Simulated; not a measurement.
The Po³⁹⁺ ion; electrons: [Kr] 4d9 (high spin). Theory: scalar-relativistic Kohn-Sham, LDA (Slater exchange, Perdew-Wang correlation), spin-polarised, spherical densities, finite nucleus (computed with the in-house radial solver).

```
Z 84
configuration [Kr] 4d9 5s0 5p0
relativity scalar-relativistic
functional lda,pw
spin polarised
nucleus finite rms 5.5628 fm
c 137.035999084
```

Wanted: the radial spin density.

The curve integrates to 1 unpaired electron, held by 4d (+1). Its largest value, 3.62 electrons/bohr, lies near r = 0.35 bohr. Regions of the opposite sign are negligible.

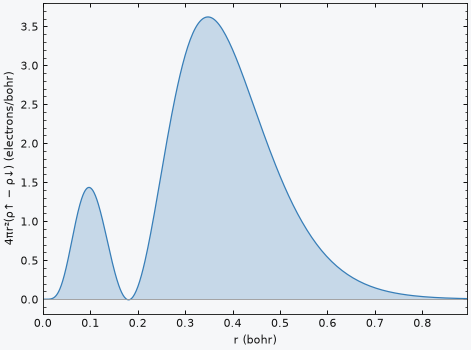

The run behind this took 0.22 s of wall time on one thread (processor not recorded).
